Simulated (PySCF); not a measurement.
# BH2NO: core binding energies at several levels of theory

How much do the core binding energies of BH2NO (`BN=O`) depend on the level of theory, and what does each level cost?

The runs use PySCF 2.14.0, with density-fitted response routines of our own; the level of theory stands in each step. All values are computed, except where a source is named. Atoms count from 0, in the outputs and in this text.

## 1. The starting structure

5 atoms, charge 0, multiplicity 1; geometry from: GFN2-xTB. The atoms were then displaced at random by about 0.01 Å, so the start is not that level's minimum.

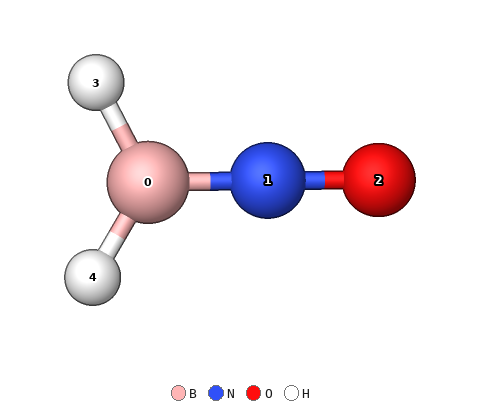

The starting geometry (boron pink, nitrogen blue, oxygen red, hydrogen white), atoms numbered.

## 2. Relaxing the molecule at PBE0-D3(BJ)/def2-SVP

Job settings and geometry (Å):

```
{"job": {"xc": "PBE0", "basis": "def2-SVP", "d3": "d3bj", "grid": 1, "shake": 0.01, "kind": "geom"}, "charge": 0, "multiplicity": 1}
B     -0.506480     0.031650    -0.003750
N      0.754800    -0.085860     0.000920
O      1.925340    -0.210450     0.005790
H     -0.947360     1.052760    -0.419250
H     -1.192730    -0.822080     0.378400
```

Launch:

```
> OMP_NUM_THREADS=1 python probes_run.py task.json out
```

The driver reads the jobs from task.json and runs them one after another.

What it wrote:

```text
step   0  E = -155.64100203  max force = 0.095439
step   1  E = -155.64481910  max force = 0.016351
step   2  E = -155.64646921  max force = 0.006575
step   3  E = -155.64709489  max force = 0.002986
step   4  E = -155.64712752  max force = 0.002056
step   5  E = -155.64716611  max force = 0.000764
step   6  E = -155.64717133  max force = 0.000498
step   7  E = -155.64717203  max force = 0.000206
optimisation converged
```

Wall time 7.7 s (1 thread of Arm Neoverse N1, shared host); peak memory 0.26 GiB.

Along the way:

```
step  energy from step 0 (eV)  largest force component (eV/Å)
   0                   0.0000                          4.9077
   1                  -0.1039                          0.8408
   2                  -0.1488                          0.3381
   3                  -0.1658                          0.1535
   4                  -0.1667                          0.1057
   5                  -0.1677                          0.0393
   6                  -0.1679                          0.0256
   7                  -0.1679                          0.0106
```

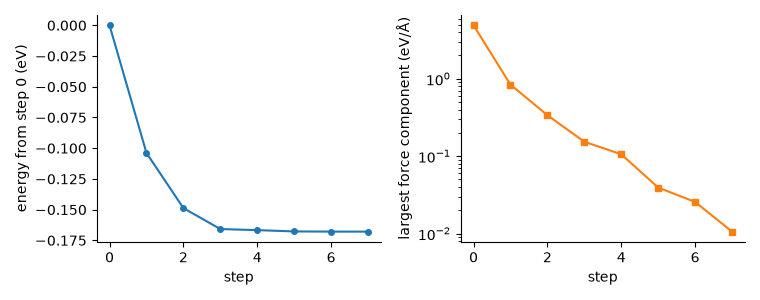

Energy and largest force along the relaxation.

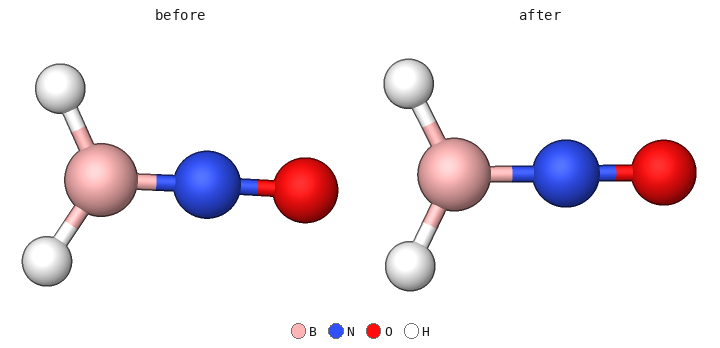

Before and after, at one scale.

Close pairs (by a distance rule), those that changed most:

```csv
bond,before (Å),after (Å),change (Å)
B0–N1,1.267,1.333,+0.067
B0–H4,1.160,1.205,+0.045
B0–H3,1.187,1.205,+0.018
N1–O2,1.177,1.165,-0.012
```

The end geometry stands in the next job.

```csv
at the end point,value
point group (found at 0.08 Å tolerance),C2v
"rotational constants (GHz, main isotopes)","214.9, 10.460, 9.975"
dipole moment (D),0.37
```

## 3. X-ray photoelectron lines: SCAN, X2C

Job settings and geometry (Å):

```
{"job": {"kind": "xps"}, "charge": 0, "multiplicity": 1}
B     -0.545583     0.015288    -0.004174
N      0.786748    -0.037063    -0.012909
O      1.950929    -0.082673    -0.019980
H     -1.042899     1.031223    -0.419377
H     -1.115220    -0.958939     0.418323
```

Level: delta-SCF UKS SCAN, pcX-2 on the ionised atom, pcseg-1 elsewhere, spin-free X2C.

What it wrote:

```text
ground state, core basis on atom 0 (B), 83 functions
  cycle   1  E = -155.88983129  |g| = 4.92e-01
  cycle   2  E = -155.71793675  |g| = 1.00e+00
  cycle   3  E = -155.93968037  |g| = 1.27e-01
  cycle   4  E = -155.94251993  |g| = 7.89e-02
  cycle   5  E = -155.94366267  |g| = 4.61e-02
  cycle   6  E = -155.94415211  |g| = 3.86e-03
  cycle   7  E = -155.94415630  |g| = 6.06e-04
  cycle   8  E = -155.94415698  |g| = 1.63e-04
  E(ground) = -155.95068925 Eh
hole in B 1s of atom 0
  cycle   1  E = -148.32598868  |g| = 1.17e+00
  cycle   2  E = -146.88598696  |g| = 1.99e+00
  cycle   3  E = -148.21966640  |g| = 1.05e+00
  cycle   4  E = -148.70826730  |g| = 2.13e-01
  cycle   5  E = -148.72048870  |g| = 1.19e-01
  cycle   6  E = -148.72662889  |g| = 5.10e-02
  cycle   7  E = -148.72813468  |g| = 1.90e-02
  cycle   8  E = -148.72881696  |g| = 1.06e-02
  cycle   9  E = -148.72931908  |g| = 9.20e-03
  cycle  10  E = -148.72933897  |g| = 4.39e-03
  cycle  11  E = -148.72935725  |g| = 7.41e-04
  cycle  12  E = -148.72935801  |g| = 2.59e-04
  E(ion) = -148.73673769 Eh   <S^2> = 0.9051   hole on atom = 1.000   binding energy = 196.302 eV
ground state, core basis on atom 1 (N), 83 functions
  cycle   1  E = -155.96658733  |g| = 7.36e-02
  cycle   2  E = -155.96644732  |g| = 2.87e-02
  cycle   3  E = -155.96536578  |g| = 6.90e-02
  cycle   4  E = -155.96665571  |g| = 7.53e-03
  cycle   5  E = -155.96666406  |g| = 3.63e-03
  cycle   6  E = -155.96666644  |g| = 3.24e-04
  E(ground) = -155.97098246 Eh
hole in N 1s of atom 1
  cycle   1  E = -140.22525655  |g| = 1.85e+00
  cycle   2  E = -138.58627428  |g| = 2.38e+00
  cycle   3  E = -139.26153239  |g| = 1.65e+00
  cycle   4  E = -140.69069963  |g| = 7.66e-01
  cycle   5  E = -140.89442973  |g| = 2.69e-01
  cycle   6  E = -140.92716885  |g| = 3.58e-02
  cycle   7  E = -140.92765705  |g| = 2.85e-02
  cycle   8  E = -140.92825912  |g| = 7.81e-03
  cycle   9  E = -140.92841247  |g| = 6.44e-03
  cycle  10  E = -140.92854904  |g| = 7.19e-03
  cycle  11  E = -140.92837267  |g| = 4.07e-03
  cycle  12  E = -140.92842347  |g| = 4.50e-03
  cycle  13  E = -140.92845847  |g| = 2.49e-03
  cycle  14  E = -140.92848692  |g| = 1.57e-03
  cycle  15  E = -140.92849693  |g| = 6.91e-04
  cycle  16  E = -140.92849767  |g| = 2.07e-04
  E(ion) = -140.93152246 Eh   <S^2> = 0.8214   hole on atom = 1.000   binding energy = 409.245 eV
ground state, core basis on atom 2 (O), 83 functions
  cycle   1  E = -155.98083938  |g| = 1.03e-01
  cycle   2  E = -155.97559869  |g| = 1.63e-01
  cycle   3  E = -155.97980115  |g| = 8.36e-02
  cycle   4  E = -155.98133594  |g| = 8.77e-03
  cycle   5  E = -155.98135541  |g| = 1.71e-03
  cycle   6  E = -155.98135671  |g| = 3.44e-04
  E(ground) = -155.98565569 Eh
hole in O 1s of atom 2
  cycle   1  E = -135.26601622  |g| = 2.22e+00
  cycle   2  E = -133.64162358  |g| = 2.62e+00
  cycle   3  E = -135.23358689  |g| = 1.16e+00
  cycle   4  E = -135.60579520  |g| = 9.16e-01
  cycle   5  E = -136.08943027  |g| = 1.58e-01
  cycle   6  E = -136.09945110  |g| = 7.72e-02
  cycle   7  E = -136.10210649  |g| = 1.38e-02
  cycle   8  E = -136.10217341  |g| = 6.15e-03
  cycle   9  E = -136.10220327  |g| = 1.56e-03
  cycle  10  E = -136.10221291  |g| = 1.12e-03
  cycle  11  E = -136.10221985  |g| = 1.05e-03
  cycle  12  E = -136.10222355  |g| = 1.03e-03
  cycle  13  E = -136.10221502  |g| = 9.70e-04
  cycle  14  E = -136.10219216  |g| = 8.72e-04
  cycle  15  E = -136.10218361  |g| = 8.72e-04
  cycle  16  E = -136.10218447  |g| = 7.01e-04
  cycle  17  E = -136.10218383  |g| = 2.04e-04
  E(ion) = -136.10688118 Eh   <S^2> = 0.7814   hole on atom = 1.000   binding energy = 540.929 eV
```

It took 8.4 s on 1 thread of Arm Neoverse N1, shared host; peak memory 0.29 GiB.

Binding energies by hole, beside the orbital energy of the ground state; the difference holds orbital relaxation and, for a density functional, its self-interaction error:

| hole | stands for | environment | ΔSCF (eV) | −ε (eV) | ⟨S²⟩ |
| --- | --- | --- | --- | --- | --- |
| B1s on B0 | B0 | boron bonded to N, 2 H | 196.30 (doubtful) | 180.4 | 0.905 |
| N1s on N1 | N1 | nitroso nitrogen | 409.24 | 390.2 | 0.821 |
| O1s on O2 | O2 | oxygen bonded to N | 540.93 | 519.7 | 0.781 |

Doubtful: the ion did not converge, its hole moved, or its ⟨S²⟩ is well above 0.75.

## 4. Core-electron binding energies: B3LYP, X2C

Same as in step 3 but for these lines:

```diff
@@ -1,2 +1,2 @@
-{"job": {"kind": "xps"}, "charge": 0, "multiplicity": 1}
+{"job": {"kind": "xps", "xc": "B3LYP"}, "charge": 0, "multiplicity": 1}
 B     -0.545583     0.015288    -0.004174
```

With the program's defaults for keys left out, this is: delta-SCF UKS B3LYP, pcX-2 on the ionised atom, pcseg-1 elsewhere, spin-free X2C.

What it wrote:

```text
ground state, core basis on atom 0 (B), 83 functions
  cycle   1  E = -155.96028938  |g| = 5.55e-01
  cycle   2  E = -155.79751612  |g| = 1.10e+00
  cycle   3  E = -156.01857159  |g| = 1.23e-01
  cycle   4  E = -156.02010563  |g| = 9.55e-02
  cycle   5  E = -156.02230860  |g| = 1.50e-02
  cycle   6  E = -156.02236959  |g| = 1.68e-03
  cycle   7  E = -156.02236997  |g| = 2.08e-04
  E(ground) = -156.02234862 Eh
hole in B 1s of atom 0
  cycle   1  E = -148.38889139  |g| = 1.17e+00
  cycle   2  E = -147.34220229  |g| = 1.80e+00
  cycle   3  E = -148.44531042  |g| = 8.96e-01
  cycle   4  E = -148.77648613  |g| = 2.19e-01
  cycle   5  E = -148.78531394  |g| = 1.44e-01
  cycle   6  E = -148.79440493  |g| = 2.42e-02
  cycle   7  E = -148.79475014  |g| = 6.42e-03
  cycle   8  E = -148.79484368  |g| = 2.89e-03
  cycle   9  E = -148.79490331  |g| = 1.06e-03
  cycle  10  E = -148.79490942  |g| = 1.90e-04
  E(ion) = -148.79487238 Eh   <S^2> = 0.7898   hole on atom = 1.000   binding energy = 196.670 eV
ground state, core basis on atom 1 (N), 83 functions
  cycle   1  E = -156.04064360  |g| = 6.03e-02
  cycle   2  E = -156.04006288  |g| = 6.51e-02
  cycle   3  E = -156.04065088  |g| = 3.42e-02
  cycle   4  E = -156.04083670  |g| = 9.89e-03
  cycle   5  E = -156.04085821  |g| = 1.81e-03
  cycle   6  E = -156.04085990  |g| = 1.36e-04
  E(ground) = -156.04075809 Eh
hole in N 1s of atom 1
  cycle   1  E = -140.30581066  |g| = 1.86e+00
  cycle   2  E = -138.90501914  |g| = 2.36e+00
  cycle   3  E = -140.17503996  |g| = 1.23e+00
  cycle   4  E = -140.73998971  |g| = 7.58e-01
  cycle   5  E = -140.98210264  |g| = 2.02e-01
  cycle   6  E = -140.99921811  |g| = 4.02e-02
  cycle   7  E = -141.00015543  |g| = 1.43e-02
  cycle   8  E = -141.00031845  |g| = 3.92e-03
  cycle   9  E = -141.00036628  |g| = 2.47e-03
  cycle  10  E = -141.00045552  |g| = 1.31e-03
  cycle  11  E = -141.00048499  |g| = 7.81e-04
  cycle  12  E = -141.00048855  |g| = 3.67e-04
  E(ion) = -141.00040948 Eh   <S^2> = 0.7894   hole on atom = 1.000   binding energy = 409.269 eV
ground state, core basis on atom 2 (O), 83 functions
  cycle   1  E = -156.05619812  |g| = 8.04e-02
  cycle   2  E = -156.05405968  |g| = 1.21e-01
  cycle   3  E = -156.05633782  |g| = 3.98e-02
  cycle   4  E = -156.05659144  |g| = 1.21e-02
  cycle   5  E = -156.05663077  |g| = 7.22e-04
  cycle   6  E = -156.05663143  |g| = 1.15e-04
  E(ground) = -156.05653089 Eh
hole in O 1s of atom 2
  cycle   1  E = -135.35052811  |g| = 2.23e+00
  cycle   2  E = -134.09934419  |g| = 2.51e+00
  cycle   3  E = -135.66002677  |g| = 9.48e-01
  cycle   4  E = -135.84616356  |g| = 7.81e-01
  cycle   5  E = -136.17430873  |g| = 1.23e-01
  cycle   6  E = -136.17970093  |g| = 4.83e-02
  cycle   7  E = -136.18074326  |g| = 5.07e-03
  cycle   8  E = -136.18075964  |g| = 1.92e-03
  cycle   9  E = -136.18076340  |g| = 5.58e-04
  cycle  10  E = -136.18076428  |g| = 3.27e-04
  E(ion) = -136.18065891 Eh   <S^2> = 0.7641   hole on atom = 1.000   binding energy = 540.850 eV
```

Wall time 7.5 s (1 thread of Arm Neoverse N1, shared host); peak memory 0.32 GiB.

The holes in one table. −ε is the ground-state orbital energy:

```
     hole  stands for             environment  ΔSCF (eV)  −ε (eV)   ⟨S²⟩
B1s on B0          B0  boron bonded to N, 2 H     196.67    184.0  0.790
N1s on N1          N1        nitroso nitrogen     409.27    394.0  0.789
O1s on O2          O2      oxygen bonded to N     540.85    524.0  0.764
```

## 5. Core-electron binding energies: PBE0, X2C

Same as in step 4 but for these lines:

```diff
@@ -1,2 +1,2 @@
-{"job": {"kind": "xps", "xc": "B3LYP"}, "charge": 0, "multiplicity": 1}
+{"job": {"kind": "xps", "xc": "PBE0"}, "charge": 0, "multiplicity": 1}
 B     -0.545583     0.015288    -0.004174
```

Level: delta-SCF UKS PBE0, pcX-2 on the ionised atom, pcseg-1 elsewhere, spin-free X2C.

What it wrote:

```text
ground state, core basis on atom 0 (B), 83 functions
  cycle   1  E = -155.77127514  |g| = 5.44e-01
  cycle   2  E = -155.64334281  |g| = 1.00e+00
  cycle   3  E = -155.82912727  |g| = 1.01e-01
  cycle   4  E = -155.83004943  |g| = 7.83e-02
  cycle   5  E = -155.83150242  |g| = 1.27e-02
  cycle   6  E = -155.83154699  |g| = 1.56e-03
  cycle   7  E = -155.83154743  |g| = 2.77e-04
  E(ground) = -155.83155914 Eh
hole in B 1s of atom 0
  cycle   1  E = -148.22459119  |g| = 1.17e+00
  cycle   2  E = -147.37710980  |g| = 1.67e+00
  cycle   3  E = -148.31765797  |g| = 8.45e-01
  cycle   4  E = -148.61552391  |g| = 1.94e-01
  cycle   5  E = -148.62309976  |g| = 1.26e-01
  cycle   6  E = -148.62999206  |g| = 2.02e-02
  cycle   7  E = -148.63033171  |g| = 6.77e-03
  cycle   8  E = -148.63052732  |g| = 4.12e-03
  cycle   9  E = -148.63067774  |g| = 1.28e-03
  cycle  10  E = -148.63068425  |g| = 3.90e-04
  E(ion) = -148.63068238 Eh   <S^2> = 0.8224   hole on atom = 1.000   binding energy = 195.946 eV
ground state, core basis on atom 1 (N), 83 functions
  cycle   1  E = -155.85171210  |g| = 7.73e-02
  cycle   2  E = -155.85132994  |g| = 5.36e-02
  cycle   3  E = -155.85151811  |g| = 4.49e-02
  cycle   4  E = -155.85190963  |g| = 5.34e-03
  cycle   5  E = -155.85191509  |g| = 1.41e-03
  cycle   6  E = -155.85191550  |g| = 7.45e-05
  E(ground) = -155.85184244 Eh
hole in N 1s of atom 1
  cycle   1  E = -140.13226493  |g| = 1.86e+00
  cycle   2  E = -138.94556896  |g| = 2.25e+00
  cycle   3  E = -140.21289291  |g| = 1.06e+00
  cycle   4  E = -140.57698967  |g| = 7.35e-01
  cycle   5  E = -140.81689892  |g| = 1.60e-01
  cycle   6  E = -140.82768953  |g| = 3.37e-02
  cycle   7  E = -140.82843461  |g| = 1.24e-02
  cycle   8  E = -140.82862541  |g| = 4.79e-03
  cycle   9  E = -140.82873810  |g| = 3.61e-03
  cycle  10  E = -140.82899222  |g| = 2.13e-03
  cycle  11  E = -140.82906201  |g| = 1.08e-03
  cycle  12  E = -140.82906591  |g| = 2.06e-04
  E(ion) = -140.82901438 Eh   <S^2> = 0.8251   hole on atom = 1.000   binding energy = 408.792 eV
ground state, core basis on atom 2 (O), 83 functions
  cycle   1  E = -155.86725569  |g| = 1.01e-01
  cycle   2  E = -155.86548208  |g| = 1.13e-01
  cycle   3  E = -155.86709055  |g| = 5.96e-02
  cycle   4  E = -155.86768838  |g| = 1.17e-02
  cycle   5  E = -155.86772468  |g| = 7.29e-04
  cycle   6  E = -155.86772486  |g| = 6.17e-05
  E(ground) = -155.86766999 Eh
hole in O 1s of atom 2
  cycle   1  E = -135.17814861  |g| = 2.22e+00
  cycle   2  E = -134.14502024  |g| = 2.38e+00
  cycle   3  E = -135.57098144  |g| = 8.78e-01
  cycle   4  E = -135.75719182  |g| = 6.83e-01
  cycle   5  E = -136.00568424  |g| = 1.14e-01
  cycle   6  E = -136.01039153  |g| = 3.78e-02
  cycle   7  E = -136.01105602  |g| = 3.77e-03
  cycle   8  E = -136.01107258  |g| = 1.48e-03
  cycle   9  E = -136.01107702  |g| = 6.81e-04
  cycle  10  E = -136.01107938  |g| = 3.81e-04
  E(ion) = -136.01100007 Eh   <S^2> = 0.7671   hole on atom = 1.000   binding energy = 540.328 eV
```

Wall time 7.5 s (1 thread of Arm Neoverse N1, shared host); peak memory 0.32 GiB.

The holes in one table. −ε is the ground-state orbital energy:

```
     hole  stands for             environment  ΔSCF (eV)  −ε (eV)   ⟨S²⟩
B1s on B0          B0  boron bonded to N, 2 H     195.95    184.9  0.822
N1s on N1          N1        nitroso nitrogen     408.79    395.9  0.825
O1s on O2          O2      oxygen bonded to N     540.33    526.2  0.767
```

## 6. X-ray photoelectron lines: PBE, X2C

Same as in step 5 but for these lines:

```diff
@@ -1,2 +1,2 @@
-{"job": {"kind": "xps", "xc": "PBE0"}, "charge": 0, "multiplicity": 1}
+{"job": {"kind": "xps", "xc": "PBE"}, "charge": 0, "multiplicity": 1}
 B     -0.545583     0.015288    -0.004174
```

Method: delta-SCF UKS PBE, pcX-2 on the ionised atom, pcseg-1 elsewhere, spin-free X2C.

What it wrote:

```text
ground state, core basis on atom 0 (B), 83 functions
  cycle   1  E = -155.77196667  |g| = 5.87e-01
  cycle   2  E = -155.45559244  |g| = 1.34e+00
  cycle   3  E = -155.83858300  |g| = 1.68e-01
  cycle   4  E = -155.84139803  |g| = 1.40e-01
  cycle   5  E = -155.84577131  |g| = 6.12e-02
  cycle   6  E = -155.84665281  |g| = 2.64e-03
  cycle   7  E = -155.84665575  |g| = 4.83e-04
  E(ground) = -155.84665428 Eh
hole in B 1s of atom 0
  cycle   1  E = -148.25492717  |g| = 1.18e+00
  cycle   2  E = -146.52657334  |g| = 2.15e+00
  cycle   3  E = -148.07637313  |g| = 1.14e+00
  cycle   4  E = -148.63552642  |g| = 2.63e-01
  cycle   5  E = -148.65427222  |g| = 1.40e-01
  cycle   6  E = -148.66141170  |g| = 7.11e-02
  cycle   7  E = -148.66343245  |g| = 2.57e-02
  cycle   8  E = -148.66377761  |g| = 1.91e-03
  cycle   9  E = -148.66378152  |g| = 1.08e-03
  cycle  10  E = -148.66378330  |g| = 5.62e-04
  cycle  11  E = -148.66378348  |g| = 1.00e-04
  E(ion) = -148.66376355 Eh   <S^2> = 0.7834   hole on atom = 1.000   binding energy = 195.456 eV
ground state, core basis on atom 1 (N), 83 functions
  cycle   1  E = -155.86531991  |g| = 9.73e-02
  cycle   2  E = -155.86342196  |g| = 1.06e-01
  cycle   3  E = -155.86419593  |g| = 8.73e-02
  cycle   4  E = -155.86558452  |g| = 1.51e-02
  cycle   5  E = -155.86562885  |g| = 6.16e-03
  cycle   6  E = -155.86564012  |g| = 3.99e-04
  E(ground) = -155.86554043 Eh
hole in N 1s of atom 1
  cycle   1  E = -140.16657492  |g| = 1.88e+00
  cycle   2  E = -138.15423992  |g| = 2.60e+00
  cycle   3  E = -138.95979251  |g| = 1.73e+00
  cycle   4  E = -140.43828721  |g| = 9.63e-01
  cycle   5  E = -140.81661707  |g| = 2.84e-01
  cycle   6  E = -140.85891610  |g| = 6.02e-02
  cycle   7  E = -140.85952763  |g| = 5.62e-02
  cycle   8  E = -140.86123144  |g| = 2.22e-02
  cycle   9  E = -140.86139827  |g| = 7.86e-03
  cycle  10  E = -140.86143548  |g| = 1.25e-03
  cycle  11  E = -140.86143726  |g| = 5.12e-04
  cycle  12  E = -140.86143624  |g| = 5.35e-04
  cycle  13  E = -140.86143636  |g| = 1.30e-04
  E(ion) = -140.86136978 Eh   <S^2> = 0.7680   hole on atom = 1.000   binding energy = 408.284 eV
ground state, core basis on atom 2 (O), 83 functions
  cycle   1  E = -155.88075426  |g| = 1.27e-01
  cycle   2  E = -155.87274145  |g| = 2.17e-01
  cycle   3  E = -155.87898125  |g| = 1.11e-01
  cycle   4  E = -155.88057260  |g| = 5.65e-02
  cycle   5  E = -155.88148170  |g| = 2.19e-03
  cycle   6  E = -155.88148354  |g| = 6.69e-04
  cycle   7  E = -155.88148390  |g| = 2.04e-04
  E(ground) = -155.88138979 Eh
hole in O 1s of atom 2
  cycle   1  E = -135.20480440  |g| = 2.24e+00
  cycle   2  E = -132.75209573  |g| = 3.04e+00
  cycle   3  E = -134.93467341  |g| = 1.29e+00
  cycle   4  E = -135.22195507  |g| = 1.16e+00
  cycle   5  E = -136.02460672  |g| = 1.46e-01
  cycle   6  E = -136.03250218  |g| = 9.17e-02
  cycle   7  E = -136.03672699  |g| = 1.61e-02
  cycle   8  E = -136.03680389  |g| = 8.16e-03
  cycle   9  E = -136.03684323  |g| = 1.42e-03
  cycle  10  E = -136.03684476  |g| = 4.87e-04
  E(ion) = -136.03672298 Eh   <S^2> = 0.7625   hole on atom = 1.000   binding energy = 540.001 eV
```

It took 5.1 s on 1 thread of Arm Neoverse N1, shared host; peak memory 0.32 GiB.

The holes in one table. −ε is the ground-state orbital energy:

```
     hole  stands for             environment  ΔSCF (eV)  −ε (eV)   ⟨S²⟩
B1s on B0          B0  boron bonded to N, 2 H     195.46    177.2  0.783
N1s on N1          N1        nitroso nitrogen     408.28    384.8  0.768
O1s on O2          O2      oxygen bonded to N     540.00    513.6  0.762
```

[end of part 1 of 2]
